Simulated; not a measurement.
# PdS2: how the settings move a single-point run

Question: which choices in the input matter for PdS2? The cell is built on a prototype (CdI2 type) and needn't be the phase found in nature.

Computed with an electronic-structure code (reference: DFT, PBE, plane waves, PAW, unless a step's input says otherwise).

1 further run of the same task is left out (it didn't finish).

## Step 1: The starting structure

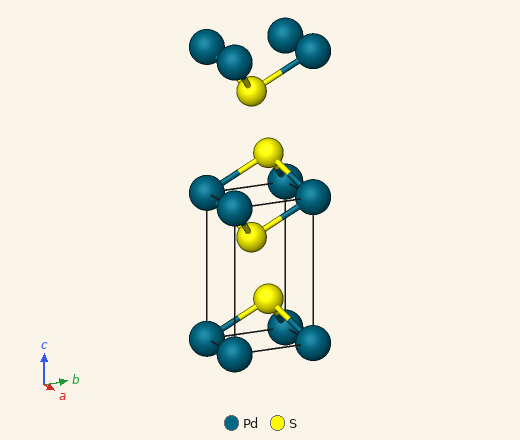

Start, viewed slightly off an axis; palladium blue, sulfur yellow. 1×1×2 cells are drawn. Atoms on the faces are drawn again on the opposite ones.

Coordinates:

```cif
data_structure
_symmetry_space_group_name_H-M 'P-3m1'
_symmetry_Int_Tables_number 164
_cell_length_a 3.5598
_cell_length_b 3.5598
_cell_length_c 4.7666
_cell_angle_alpha 90.000
_cell_angle_beta 90.000
_cell_angle_gamma 120.000
_cell_volume 52.31
loop_
_atom_site_label
_atom_site_type_symbol
_atom_site_symmetry_multiplicity
_atom_site_Wyckoff_symbol
_atom_site_fract_x
_atom_site_fract_y
_atom_site_fract_z
_atom_site_occupancy
Pd1 Pd 1 a 0.00000 0.00000 0.00000 1
S1 S 2 d 0.33333 0.66667 0.25825 1
```

## Step 2: The reference run

Contents of input.yaml:

```yaml
crystal:
  lattice:
    - [3.5597704388, 0.0, 0.0]
    - [-1.7798852194, 3.0828516317, 0.0]
    - [0.0, 0.0, 4.766570252]
  atoms:
    - { symbol: Pd, position: [0.0, 0.0, 0.0] }
    - { symbol: S, position: [0.3333333333, 0.6666666667, 0.2582536229] }
    - { symbol: S, position: [0.6666666667, 0.3333333333, 0.7417463771] }
kpoints:
  mp_grid: { grid: [6, 6, 4] }
hamiltonian:
  xc: pbe
scf:
  occupations: { method: fermi_dirac, width: 0.02 }
  n_extra_bands: 4
output:
  forces: true
  stress: true
  eigenvalues: true
  write_density: true
  write_potential: true
  elf: true
  volumetric_format: npy
```

Launch:

```console
> dft run input.yaml --threads 4 --pin off --max-ram 3686MiB --backend cpu --events-out ev --progress --plain --runs-dir out
```

The main lines of its log:

```text
[...]
Basis set: ecut = 420 eV, 993 PW (Γ), exchange–correlation on 48×48×64 points (8 copies of the dense FFT grid, shifted against one another)
[...]
k-points: 24 of 144
[...]
SCF iter   1: F=—  HF=-8777.466784 eV  |F-HF|=—  |Δ(HF+E_count)|=         —  Δρ=2.34e-3  dr2=2.31e-3  ethr=1.77e-3  ⟨swp⟩=5.5  Hψ=2267  notcnv=0
preconditioner: auto → Kerker (q_TF=auto, 2.487 Å⁻¹)  [metal: Δε(μ)=0.098 eV  Ē_g=9.415 eV  σ=0.020 eV  W_gap=0.50  n_scr=20 (ndim 8)  ℏωp=24.1 eV  f_vac=0.006  D(μ)=1.13/eV (n_scr^D=2)]
SCF iter   2: F=—  HF=-8777.467430 eV  |F-HF|=—  |Δ(HF+E_count)|=   6.46e-4  Δρ=1.19e-3  dr2=6.32e-4  ethr=7.68e-6  ⟨swp⟩=2.0  Hψ=1009  notcnv=0
[...]
SCF iter   5: F=—  HF=-8777.467666 eV  |F-HF|=—  |Δ(HF+E_count)|=   4.00e-5  Δρ=3.24e-5  dr2=4.85e-7  ethr=4.64e-8  ⟨swp⟩=2.1  Hψ=630  notcnv=0
SCF iter   6: F=-8777.467667 eV  HF=-8777.467667 eV  |F-HF|=1.20e-8  |Δ(HF+E_count)|=   6.54e-8  Δρ=1.15e-5  dr2=6.58e-8  ethr=3.33e-10  ⟨swp⟩=9.2  Hψ=3171  notcnv=0
[...]
SCF converged after 6 iterations
Free energy (F): -8777.467667 eV
[...]
E sigma→0 (E₀):  -8777.467002 eV
[...]
Fermi energy:    10.782840 eV
[...]
  P = ⅓ Tr σ = 3.0299 GPa (30.299 kbar)
[...]
```

It took 2.9 s on 4 threads of an x86-64 CPU, shared host; peak memory 0.35 GiB.

## Step 3: Changed: preconditioner none

input.yaml: that of step 2 with these lines changed.

```diff
@@ -16,2 +16,3 @@
   n_extra_bands: 4
+  mixing: { preconditioner: none }
 output:
@@ -20,5 +21 @@
   eigenvalues: true
-  write_density: true
-  write_potential: true
-  elf: true
-  volumetric_format: npy
```

Launch:

```console
> dft run input.yaml --threads 4 --pin off --max-ram 3686MiB --backend cpu --events-out ev --progress --plain --runs-dir out
```

Output:

```text
Warning: RAYON_NUM_THREADS=4 ignored (pool sized by the plan → 4); use --threads N
scf.n_extra_bands = 4 over 15 filled bands (N_el = 30.0): the run solves 19 bands
Engine: dft, x86_64-unknown-linux-gnu
Pseudopotentials: kind: paw
Pseudopotential: Pd, paw, valence charge 18, recommended cutoff 420 eV (normal), Pd.paw
Pseudopotential: S, paw, valence charge 6, recommended cutoff 420 eV (normal), S.paw
Functional definition: PBE
  parameter kappa = 0.804
  parameter beta = 0.06672455060314922
  exchange = pbe_x(kappa = kappa, mu = beta*pi^2/3)
  correlation = pbe_c(beta = beta)
Crystal: 3 atoms, lattice volume = 52.310 Å³
Basis set: ecut = 420 eV, 993 PW (Γ), exchange–correlation on 48×48×64 points (8 copies of the dense FFT grid, shifted against one another)
Bands: 19, of which v1, the nominal top of the filled ones, is band 15 counted from 1 (14 counted from 0)
Symmetry: 12 space group operations
Space group: P-3m1 (ITA 164), of the structure as read, at distance tolerance 3.7e-5 Å
k-points: 24 of 144
Non-local potential: Pd, projectors of the file, l = 0: 2, l = 1: 2, l = 2: 2, l = 3: 1
Non-local potential: S, projectors of the file, l = 0: 2, l = 1: 2, l = 2: 2
PAW form: soft (Blöchl's): semilocal exchange-correlation on the pseudo side does not see the compensation charge
PAW one-centre angular grid: Pd, 590 points (default); XC on 64 Gauss nodes
PAW one-centre angular grid: S, 110 points (default); XC on 64 Gauss nodes
Initial density: superposition of atomic densities (neutral atoms: chi_scale 0, normalization atom), corrected by the library's trained network
Initial wavefunctions: pseudopotential atomic-orbital guess
Functional: x = pbe(κ = 0.804, μ = 0.2195149727645171), c = pbe(β = 0.06672455060314922)
SCF iter   1: F=—  HF=-8777.466784 eV  |F-HF|=—  |Δ(HF+E_count)|=         —  Δρ=2.34e-3  dr2=2.31e-3  ethr=1.77e-3  ⟨swp⟩=5.5  Hψ=2267  notcnv=0
SCF iter   2: F=—  HF=-8777.467982 eV  |F-HF|=—  |Δ(HF+E_count)|=   1.20e-3  Δρ=2.05e-3  dr2=3.80e-3  ethr=7.68e-6  ⟨swp⟩=2.0  Hψ=1009  notcnv=0
SCF iter   3: F=—  HF=-8777.467646 eV  |F-HF|=—  |Δ(HF+E_count)|=   3.36e-4  Δρ=1.35e-3  dr2=9.35e-4  ethr=7.68e-6  ⟨swp⟩=2.2  Hψ=752  notcnv=0
SCF iter   4: F=—  HF=-8777.467644 eV  |F-HF|=—  |Δ(HF+E_count)|=   1.92e-6  Δρ=4.48e-4  dr2=6.78e-5  ethr=3.12e-6  ⟨swp⟩=1.7  Hψ=591  notcnv=0
SCF iter   5: F=—  HF=-8777.467661 eV  |F-HF|=—  |Δ(HF+E_count)|=   1.63e-5  Δρ=1.02e-4  dr2=3.19e-6  ethr=2.26e-7  ⟨swp⟩=2.0  Hψ=663  notcnv=0
SCF iter   6: F=-8777.467667 eV  HF=-8777.467666 eV  |F-HF|=2.21e-7  |Δ(HF+E_count)|=   5.77e-6  Δρ=1.55e-5  dr2=5.05e-8  ethr=3.33e-10  ⟨swp⟩=3.6  Hψ=2130  notcnv=0
SCF 1 converged in 6 iterations: F = -8777.467667 eV  dr2 = 5.05e-8
SCF converged after 6 iterations
Free energy (F): -8777.467667 eV
Harris-Foulkes:  -8777.467666 eV  (|F-HF|=2.21e-7)
Internal energy: -8777.466336 eV  (E = F + TS)
E sigma→0 (E₀):  -8777.467001 eV
Entropy (-TS):   -0.001330 eV (-0.443 meV/atom)
Fermi energy:    10.782920 eV
--- Per-component energies (eV) ---
  E_band       = -279.235284
  E_kinetic    = 723.737720
  E_local      = -3174.136809  (includes V_loc(G=0)·N_el)
  E_nonlocal   = 272.915782
  E_hartree    = 1310.513636
  E_xc         = -362.379355
  E_vxc        = -385.964737  (∫ρ·V_xc dr)
  E_paw        = -4949.137048  (= ΣΔE_a)
  E_vpaw       = -336.824113  (= ΣTr[D̂ρ^β])
  E_aug_tail   = 0.000216  (compensation charges beyond the density's cutoff)
  E_ewald      = -2598.980479
  E_smearing   = -0.001330  (= −TS)
  E_closure    = 0.000000  (closes the sum)
  Σ components = -8777.467667   (vs F -8777.467667, Δ=0.00e0)
--- Forces (eV/Å), atoms counted from 1 ---
  atom   1  Pd     0.00000000    -0.00000000     0.00000000
  atom   2  S      0.00000000     0.00000000     0.13234832
  atom   3  S      0.00000000    -0.00000000    -0.13234832
  max |Σ_I F_I| component: 1.62e-17 eV/Å
--- Stress (GPa, compression-positive) ---
        3.470445      -0.000000      -0.000000
       -0.000000       3.470445       0.000000
        0.000000       0.000000       2.148092
  P = ⅓ Tr σ = 3.0297 GPa (30.297 kbar)
--- Band table (eV; the first three rows and the last of 24) ---
  k-point 0: bands = ["-75.0341", "-40.7586", "-40.7586", "-40.6716", "-4.2025", "-1.2520", "4.0315", "4.6955", "4.6955", "6.9938", "6.9938", "8.5706", "9.8980", "9.8980", "11.3077", "11.8593", "11.8593", "15.2371", "17.0189"]
  k-point 1: bands = ["-75.0341", "-40.7586", "-40.7586", "-40.6717", "-3.9248", "-1.8713", "4.7245", "4.7245", "4.8370", "6.9755", "6.9755", "8.4434", "9.6151", "9.6151", "10.4788", "12.2982", "12.2982", "15.8222", "17.8281"]
  k-point 2: bands = ["-75.0341", "-40.7586", "-40.7586", "-40.6717", "-3.3804", "-2.6972", "4.7541", "4.7541", "5.8337", "6.9594", "6.9594", "8.0554", "9.3872", "9.3872", "9.7669", "12.7092", "12.7092", "16.7687", "18.2823"]
  k-point 23: bands = ["-75.0332", "-40.7711", "-40.7711", "-40.6691", "-2.1358", "-2.1358", "4.6602", "4.6602", "5.9007", "6.5408", "6.5408", "6.8227", "7.3385", "8.3657", "8.3657", "12.5966", "12.5966", "18.9485", "18.9485"]
```

Wall time 2.4 s (4 threads of an x86-64 CPU, shared host); peak memory 0.34 GiB.

Energy and cycle count are those of the reference, so the change (mixing) left the result and the number of cycles as they were.

## Step 4: The same system, input altered

input.yaml: that of step 2 with these lines changed.

```diff
@@ -16,2 +16,4 @@
   n_extra_bands: 4
+  convergence: { dr2_threshold: 0.0001 }
+  max_iter: 52
 output:
@@ -20,5 +22 @@
   eigenvalues: true
-  write_density: true
-  write_potential: true
-  elf: true
-  volumetric_format: npy
```

Launch:

```console
> dft run input.yaml --threads 4 --pin off --max-ram 3686MiB --backend cpu --events-out ev --progress --plain --runs-dir out
```

Output:

```text
Warning: scf.convergence.dr2_threshold = 1e-4 eV is looser than this run's default, which is 1e-7 eV or tighter. The error in the forces grows as the threshold's square root, so leave the key out unless less accurate forces are enough
Warning: output.stress: scf.convergence.dr2_threshold = 1e-4 eV is looser than the 3e-10 eV advised for a printed stress (1e-10 eV for each atom of the cell: 3). What an SCF threshold leaves in a stress goes as its square root, and in the free energy as the threshold itself, and one threshold admits the most on a small cell: of the crystals measured, under no hybrid functional and no lock of the moments, on runs that ended without the residual-converged pass, on stresses that held no estimate of that error, the worst erred by over 100 MPa in a component at 1e-7 eV an atom and by under 5 at 1e-10. Set scf.convergence.dr2_threshold to 3e-10 eV or tighter. The threshold is an SCF's pass mark: one that does not reach it within its budget of iterations ends unconverged, or closes short of it on a stop that the run arms, and scf.convergence.dr2_threshold's page says what that costs each kind of run
Warning: RAYON_NUM_THREADS=4 ignored (pool sized by the plan → 4); use --threads N
scf.n_extra_bands = 4 over 15 filled bands (N_el = 30.0): the run solves 19 bands
[... 9 set-up lines as earlier in the session ...]
Crystal: 3 atoms, lattice volume = 52.310 Å³
Basis set: ecut = 420 eV, 993 PW (Γ), exchange–correlation on 48×48×64 points (8 copies of the dense FFT grid, shifted against one another)
Bands: 19, of which v1, the nominal top of the filled ones, is band 15 counted from 1 (14 counted from 0)
[... 2 set-up lines as earlier in the session ...]
k-points: 24 of 144
[... 8 set-up lines as earlier in the session ...]
SCF iter   1: F=—  HF=-8777.466784 eV  |F-HF|=—  |Δ(HF+E_count)|=         —  Δρ=2.34e-3  dr2=2.31e-3  ethr=1.77e-3  ⟨swp⟩=5.5  Hψ=2267  notcnv=0
preconditioner: auto → Kerker (q_TF=auto, 2.487 Å⁻¹)  [metal: Δε(μ)=0.098 eV  Ē_g=9.415 eV  σ=0.020 eV  W_gap=0.50  n_scr=20 (ndim 8)  ℏωp=24.1 eV  f_vac=0.006  D(μ)=1.13/eV (n_scr^D=2)]
SCF iter   2: F=—  HF=-8777.467386 eV  |F-HF|=—  |Δ(HF+E_count)|=   6.01e-4  Δρ=1.19e-3  dr2=6.31e-4  ethr=7.68e-6  ⟨swp⟩=2.1  Hψ=1010  notcnv=0
preconditioner: auto → Resta (q_TF=auto, 2.487 Å⁻¹)  ε∞=7.5  [insulator: Δε(μ)=0.103 eV  Ē_g=9.415 eV  σ=0.020 eV  W_gap=0.50  n_scr=20 (ndim 8)  ℏωp=24.1 eV  f_vac=0.006  D(μ)=1.13/eV (n_scr^D=2)  ε∞_Penn≈7.5]
SCF iter   3: F=—  HF=-8777.467673 eV  |F-HF|=—  |Δ(HF+E_count)|=   2.87e-4  Δρ=3.37e-4  dr2=1.16e-4  ethr=2.10e-6  ⟨swp⟩=2.0  Hψ=766  notcnv=0
iter 4 did not close the SCF: its close was put off for the readings that it lacked (scf_convergence_deferred on its scf_iter line)
SCF iter   4: F=-8777.467659 eV  HF=-8777.467667 eV  |F-HF|=7.36e-6  |Δ(HF+E_count)|=   5.98e-6  Δρ=1.19e-4  dr2=1.38e-5  ethr=3.87e-7  ⟨swp⟩=1.5  Hψ=563  notcnv=0
iter 5 did not close the SCF: its close was put off for the readings that it lacked (scf_convergence_deferred on its scf_iter line)
SCF iter   5: F=-8777.467666 eV  HF=-8777.467666 eV  |F-HF|=3.65e-8  |Δ(HF+E_count)|=   3.32e-7  Δρ=3.17e-5  dr2=4.69e-7  ethr=4.60e-8  ⟨swp⟩=2.1  Hψ=630  notcnv=0
SCF iter   6: F=-8777.467667 eV  HF=-8777.467667 eV  |F-HF|=1.18e-8  |Δ(HF+E_count)|=   6.79e-8  Δρ=1.14e-5  dr2=6.56e-8  ethr=1.56e-9  ⟨swp⟩=1.0  Hψ=1306  notcnv=0
SCF 1 converged in 6 iterations: F = -8777.467667 eV  dr2 = 6.56e-8
SCF converged after 6 iterations
Free energy (F): -8777.467667 eV
Harris-Foulkes:  -8777.467667 eV  (|F-HF|=1.18e-8)
Internal energy: -8777.466336 eV  (E = F + TS)
E sigma→0 (E₀):  -8777.467002 eV
Entropy (-TS):   -0.001330 eV (-0.443 meV/atom)
Fermi energy:    10.782841 eV
--- Per-component energies (eV) ---
  E_band       = -279.238452
  E_kinetic    = 723.738651
  E_local      = -3174.153568  (includes V_loc(G=0)·N_el)
  E_nonlocal   = 272.919067
  E_hartree    = 1310.527685
  E_xc         = -362.378892
  E_vxc        = -385.964153  (∫ρ·V_xc dr)
  E_paw        = -4949.139016  (= ΣΔE_a)
  E_vpaw       = -336.825294  (= ΣTr[D̂ρ^β])
  E_aug_tail   = 0.000216  (compensation charges beyond the density's cutoff)
  E_ewald      = -2598.980479
  E_smearing   = -0.001330  (= −TS)
  E_closure    = -0.000000  (closes the sum)
  Σ components = -8777.467667   (vs F -8777.467667, Δ=0.00e0)
--- Forces (eV/Å), atoms counted from 1 ---
  atom   1  Pd     0.00000000     0.00000000     0.00000000
  atom   2  S      0.00000000     0.00000000     0.13241938
  atom   3  S     -0.00000000    -0.00000000    -0.13241938
  max |Σ_I F_I| component: 2.78e-17 eV/Å
--- Stress (GPa, compression-positive) ---
        3.470797       0.000000       0.000000
       -0.000000       3.470797       0.000000
       -0.000000       0.000000       2.148007
  P = ⅓ Tr σ = 3.0299 GPa (30.299 kbar)
--- Band table (eV; the first three rows and the last of 24) ---
  k-point 0: bands = ["-75.0343", "-40.7588", "-40.7588", "-40.6719", "-4.2025", "-1.2520", "4.0315", "4.6954", "4.6954", "6.9936", "6.9936", "8.5705", "9.8981", "9.8981", "11.3077", "11.8592", "11.8592", "15.2370", "17.0188"]
  k-point 1: bands = ["-75.0343", "-40.7588", "-40.7588", "-40.6719", "-3.9248", "-1.8713", "4.7244", "4.7244", "4.8370", "6.9754", "6.9754", "8.4433", "9.6151", "9.6151", "10.4788", "12.2982", "12.2982", "15.8221", "17.8279"]
  k-point 2: bands = ["-75.0343", "-40.7588", "-40.7588", "-40.6720", "-3.3804", "-2.6971", "4.7540", "4.7540", "5.8336", "6.9592", "6.9592", "8.0554", "9.3872", "9.3872", "9.7668", "12.7092", "12.7092", "16.7685", "18.2823"]
  k-point 23: bands = ["-75.0334", "-40.7714", "-40.7714", "-40.6693", "-2.1358", "-2.1358", "4.6601", "4.6601", "5.9007", "6.5407", "6.5407", "6.8227", "7.3383", "8.3656", "8.3656", "12.5966", "12.5966", "18.9485", "18.9485"]
```

Wall time 1.5 s (4 threads of an x86-64 CPU, shared host); peak memory 0.34 GiB.

## Step 5: Checking the result

The program finished normally, with warnings (force scf threshold loose, stress scf threshold loose). Its log warns: «scf.convergence.dr2_threshold = 1e-4 eV is looser than this run's default, which is 1e-7 eV or tighter. The error in the forces grows as the threshold's square root ...»

The threshold asked is loose, but the program put off the close and ended at dr2 = 6.6e-8, so little accuracy was lost here.

To undo it: delete scf.convergence.dr2_threshold (the default then holds).

Energy and cycle count are those of the reference, so the change (convergence setting) left the result and the number of cycles as they were.

## Step 6: Changed: occupations.method gaussian, occupations.width 0.001

input.yaml: that of step 2 with these lines changed.

```diff
@@ -14,3 +14,3 @@
 scf:
-  occupations: { method: fermi_dirac, width: 0.02 }
+  occupations: { method: gaussian, width: 0.001 }
   n_extra_bands: 4
@@ -20,5 +20 @@
   eigenvalues: true
-  write_density: true
-  write_potential: true
-  elf: true
-  volumetric_format: npy
```

Launch:

```console
> dft run input.yaml --threads 4 --pin off --max-ram 3686MiB --backend cpu --events-out ev --progress --plain --runs-dir out
```

Output:

```text
Warning: RAYON_NUM_THREADS=4 ignored (pool sized by the plan → 4); use --threads N
scf.n_extra_bands = 4 over 15 filled bands (N_el = 30.0): the run solves 19 bands
[... 9 set-up lines as earlier in the session ...]
Crystal: 3 atoms, lattice volume = 52.310 Å³
Basis set: ecut = 420 eV, 993 PW (Γ), exchange–correlation on 48×48×64 points (8 copies of the dense FFT grid, shifted against one another)
Bands: 19, of which v1, the nominal top of the filled ones, is band 15 counted from 1 (14 counted from 0)
[... 2 set-up lines as earlier in the session ...]
k-points: 24 of 144
[... 8 set-up lines as earlier in the session ...]
SCF iter   1: F=—  HF=-8777.465609 eV  |F-HF|=—  |Δ(HF+E_count)|=         —  Δρ=2.32e-3  dr2=2.26e-3  ethr=1.77e-3  ⟨swp⟩=5.6  Hψ=2268  notcnv=0
preconditioner: auto → Resta (q_TF=auto, 2.487 Å⁻¹)  ε∞=7.5  [insulator: Δε(μ)=0.098 eV  Ē_g=9.415 eV  σ=0.001 eV  W_gap=0.50  n_scr=20 (ndim 8)  ℏωp=24.1 eV  f_vac=0.006  D(μ)=47.02/eV (n_scr^D=1824)  ε∞_Penn≈7.5]
SCF iter   2: F=—  HF=-8777.466229 eV  |F-HF|=—  |Δ(HF+E_count)|=   6.20e-4  Δρ=1.12e-3  dr2=4.63e-4  ethr=7.53e-6  ⟨swp⟩=2.1  Hψ=1021  notcnv=0  defer=2
SCF iter   3: F=—  HF=-8777.466531 eV  |F-HF|=—  |Δ(HF+E_count)|=   3.01e-4  Δρ=1.87e-4  dr2=2.04e-5  ethr=1.54e-6  ⟨swp⟩=2.6  Hψ=795  notcnv=0  defer=2
SCF iter   4: F=—  HF=-8777.466501 eV  |F-HF|=—  |Δ(HF+E_count)|=   3.02e-5  Δρ=5.21e-5  dr2=1.10e-6  ethr=6.79e-8  ⟨swp⟩=2.8  Hψ=818  notcnv=0  defer=2
iter 5 did not close the SCF: its close was put off for the readings that it lacked (scf_convergence_deferred on its scf_iter line)
SCF iter   5: F=-8777.466501 eV  HF=-8777.466501 eV  |F-HF|=1.39e-8  |Δ(HF+E_count)|=   8.24e-7  Δρ=1.05e-5  dr2=6.36e-8  ethr=3.66e-9  ⟨swp⟩=2.0  Hψ=791  notcnv=0  defer=2
SCF iter   6: F=-8777.466501 eV  HF=-8777.466501 eV  |F-HF|=1.37e-9  |Δ(HF+E_count)|=   1.57e-8  Δρ=3.20e-6  dr2=5.21e-9  ethr=2.12e-10  ⟨swp⟩=2.5  Hψ=1599  notcnv=0
SCF 1 converged in 6 iterations: F = -8777.466501 eV  dr2 = 5.21e-9
SCF converged after 6 iterations
Free energy (F): -8777.466501 eV
Harris-Foulkes:  -8777.466501 eV  (|F-HF|=1.37e-9)
Internal energy: -8777.466478 eV  (E = F + TS)
E sigma→0 (E₀):  -8777.466490 eV
Entropy (-TS):   -0.000024 eV (-0.008 meV/atom)
Fermi energy:    10.782059 eV
--- Per-component energies (eV) ---
  E_band       = -279.234582
  E_kinetic    = 723.737778
  E_local      = -3174.149491  (includes V_loc(G=0)·N_el)
  E_nonlocal   = 272.919148
  E_hartree    = 1310.523947
  E_xc         = -362.378745
  E_vxc        = -385.963940  (∫ρ·V_xc dr)
  E_paw        = -4949.138852  (= ΣΔE_a)
  E_vpaw       = -336.825407  (= ΣTr[D̂ρ^β])
  E_aug_tail   = 0.000216  (compensation charges beyond the density's cutoff)
  E_ewald      = -2598.980479
  E_smearing   = -0.000024  (= −TS)
  E_closure    = 0.000000  (closes the sum)
  Σ components = -8777.466501   (vs F -8777.466501, Δ=0.00e0)
--- Forces (eV/Å), atoms counted from 1 ---
  atom   1  Pd    -0.00000000     0.00000000     0.00000000
  atom   2  S     -0.00000000     0.00000000     0.13334282
  atom   3  S      0.00000000    -0.00000000    -0.13334282
  max |Σ_I F_I| component: 2.78e-17 eV/Å
--- Stress (GPa, compression-positive) ---
        3.468408      -0.000000      -0.000000
       -0.000000       3.468408       0.000000
       -0.000000       0.000000       2.150901
  P = ⅓ Tr σ = 3.0292 GPa (30.292 kbar)
--- Band table (eV; the first three rows and the last of 24) ---
  k-point 0: bands = ["-75.0338", "-40.7585", "-40.7585", "-40.6712", "-4.2027", "-1.2522", "4.0314", "4.6955", "4.6955", "6.9940", "6.9940", "8.5707", "9.8979", "9.8979", "11.3073", "11.8592", "11.8592", "15.2369", "17.0187"]
  k-point 1: bands = ["-75.0338", "-40.7585", "-40.7585", "-40.6713", "-3.9250", "-1.8715", "4.7245", "4.7245", "4.8369", "6.9757", "6.9757", "8.4434", "9.6150", "9.6150", "10.4785", "12.2982", "12.2982", "15.8220", "17.8278"]
  k-point 2: bands = ["-75.0338", "-40.7585", "-40.7585", "-40.6714", "-3.3806", "-2.6973", "4.7541", "4.7541", "5.8337", "6.9596", "6.9596", "8.0551", "9.3871", "9.3871", "9.7668", "12.7092", "12.7092", "16.7685", "18.2821"]
  k-point 23: bands = ["-75.0330", "-40.7710", "-40.7710", "-40.6687", "-2.1360", "-2.1360", "4.6601", "4.6601", "5.9007", "6.5408", "6.5408", "6.8226", "7.3387", "8.3657", "8.3657", "12.5965", "12.5965", "18.9484", "18.9484"]
```

Wall time 1.8 s (4 threads of an x86-64 CPU, shared host); peak memory 0.35 GiB.

Changing the smearing leaves the energy as it was (+0.2 meV/atom).

(Part 1 of 2 ends here.)
